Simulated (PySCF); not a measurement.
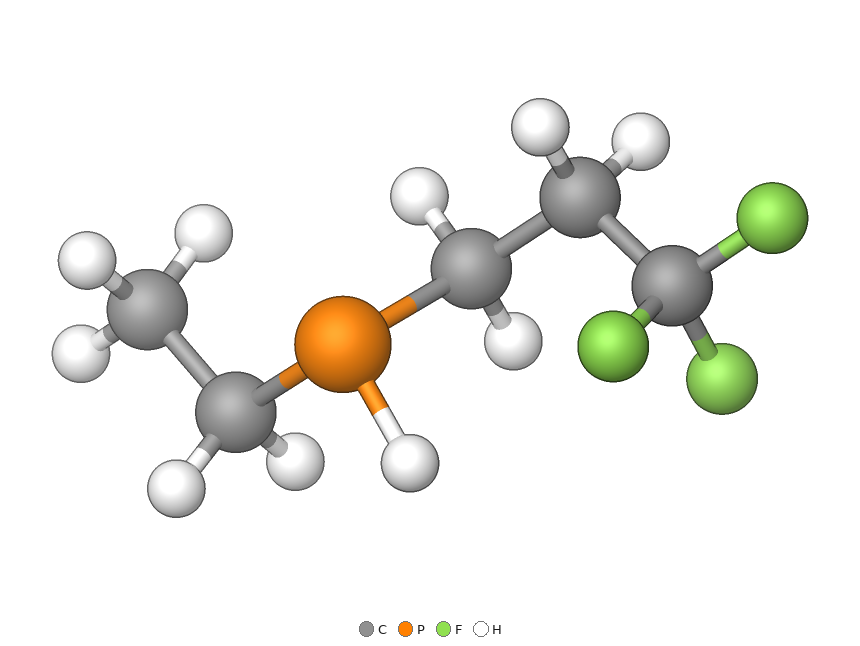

The computed structure is the end point of a PBE0-D3(BJ)/def2-SVP optimisation. No frequency run is at hand to confirm it as a minimum. Program: PySCF 2.14.0.

At this fixed geometry, give dipole (D) at these levels: PBE/pcSseg-1; PBE0/def2-SVPD; PBE0/pcSseg-1; PBE0/pcSseg-1 in chloroform (IEF-PCM); PBE0/pcSseg-1 in tetrahydrofuran (IEF-PCM).

```json
{"level": "PBE/pcSseg-1", "dipole (D)": "2.55"}
{"level": "PBE0/def2-SVPD", "dipole (D)": "2.89"}
{"level": "PBE0/pcSseg-1", "dipole (D)": "2.72"}
{"level": "PBE0/pcSseg-1 in chloroform (IEF-PCM)", "dipole (D)": "3.21"}
{"level": "PBE0/pcSseg-1 in tetrahydrofuran (IEF-PCM)", "dipole (D)": "3.29"}
```

Cost: 5 timed runs behind this (inputs of 19 atoms) took 41 s to 2.3 min of wall time each (median 48 s), on one thread of Intel Xeon Platinum 8559C. The hosts were shared, so the times are rough.
